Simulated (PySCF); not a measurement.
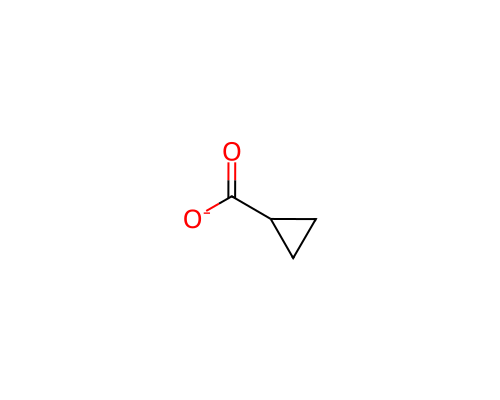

The drawing above gives the connectivity. The species has charge −1 and is a spin singlet. The computed structure is the end point of a GFN2-xTB optimisation. No frequency run is at hand to confirm it as a minimum.

Describe the 3D structure.

The species is C₄H₅O₂⁻. As SMILES it reads `O=C([O-])C1CC1`. Independent rings (smallest set): 1 of 3 members. The point group is Cs. Coordination, clear cases only: 1 C trigonal planar.

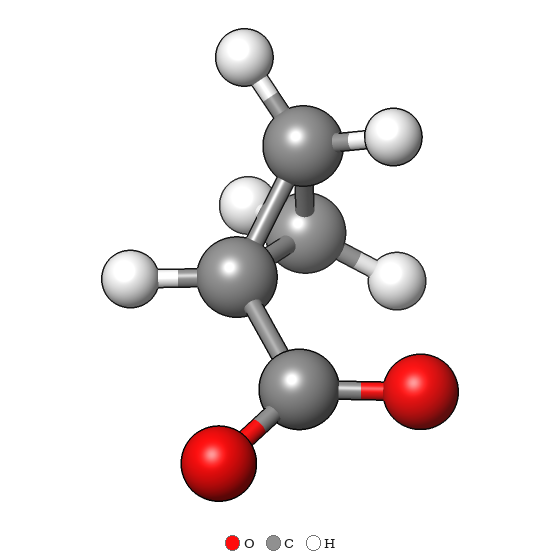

The TDDFT CAM-B3LYP/def2-SVPD run behind this (11 atoms in its input) took 34 s of wall time on one thread (processor not recorded).
